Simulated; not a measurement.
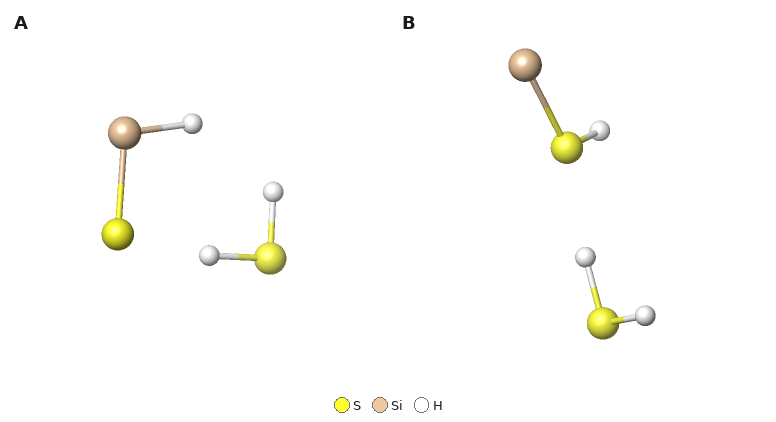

2 stationary structures of one formula. State: charge −1, singlet. Geometries: PBE0-D4/def2-TZVPD. Electronic energies: PBE0-D4/def2-TZVPPD, without zero-point energy. No frequency run is at hand to confirm each as a minimum.

### Rank them by energy, lowest first.

A is lowest (Cs); B lies 190.2 kJ/mol above it.

Give E(B) − E(A) in kJ/mol at these levels too: PBE0-D4/def2-TZVPPD; B3LYP-D4/def2-TZVPPD; r2SCAN-D4/def2-TZVPPD; RHF-CCSD(T) (frozen core)/def2-TZVPPD; ωB97M-V/def2-TZVPPD; PBE-D4/def2-TZVPPD; PBE0-D4/def2-TZVPD.

```tsv
level	E(B) − E(A) (kJ/mol)
PBE0-D4/def2-TZVPPD	+190.2
B3LYP-D4/def2-TZVPPD	+193.2
r2SCAN-D4/def2-TZVPPD	+196.2
RHF-CCSD(T) (frozen core)/def2-TZVPPD	+191.6
ωB97M-V/def2-TZVPPD	+193.3
PBE-D4/def2-TZVPPD	+186.2
PBE0-D4/def2-TZVPD	+190.9
```

Cost: 14 timed runs behind this (inputs of 6 atoms) needed 5.5 s to 9.1 min of wall time each (median 18 s), on 2 threads of AMD EPYC 7571. The hosts were shared, so the times are rough. The program was a development build.
